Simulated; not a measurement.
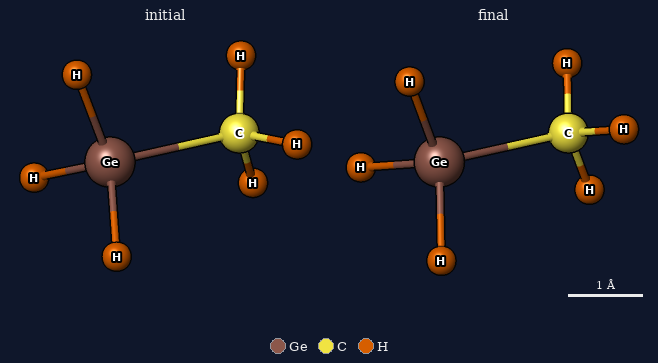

The structure of CH6Ge before (left) and after (right) a relaxation, at one scale.

The picture is a ball-and-stick view, seen at a tilt.

The run prepares the start of a later molecular dynamics calculation, from a guessed geometry.

Theory: RKS BHLYP-D4/def2-mTZVP.

Input
```yaml
crystal:
  periodic: [false, false, false]
  atoms:
    - { symbol: Ge, position_ang: [0.0, 0.0, 0.0] }
    - { symbol: C, position_ang: [0.0, 0.0, 1.96] }
    - { symbol: H, position_ang: [-0.9996, -0.3092, 2.3305] }
    - { symbol: H, position_ang: [0.7676, -0.7111, 2.3305] }
    - { symbol: H, position_ang: [0.232, 1.0203, 2.3305] }
    - { symbol: H, position_ang: [1.4616, 0.0, -0.5162] }
    - { symbol: H, position_ang: [-0.73, 1.2648, -0.5162] }
    - { symbol: H, position_ang: [-0.73, -1.2648, -0.5162] }
basis:
  gaussian: { orbitals: def2-mTZVP }
hamiltonian:
  xc: { name: BHLYP }
  dispersion: d4
relax:
  f_tol: 0.02
  max_steps: 40
output:
  orbitals: {}
```

Command:
```bash
dft run input.yaml --threads 1 --pin off --max-ram 2048MiB --backend cpu --events-out ev --progress --plain --runs-dir out
```

> What changed between the two?

The largest moves after the best rigid fit, 0.21 Å, are those of H3, H4 and H5. Largest moves by element: H 0.21 Å, Ge 0.01 Å. C stays in place. Some distances before and after: C2–H3 1.110 → 1.083 Å, Ge1–H6 1.550 → 1.533 Å, Ge1–C2 1.960 → 1.955 Å. After 6 accepted moves (7 points after the start) the energy has fallen by 6.26 kJ/mol. Largest force component: 0.91 eV/Å at the start, 0.0041 eV/Å at the end. The line search rejected the trial step at point 4 of the run, counted from 0.

The BHLYP-D4/def2-mTZVP relaxation behind this (8 atoms in its input) took 17 s (wall time) on one thread of Arm Neoverse V2, with a peak memory of 0.14 GiB. The host was shared, so the time is rough. The program was a development build.
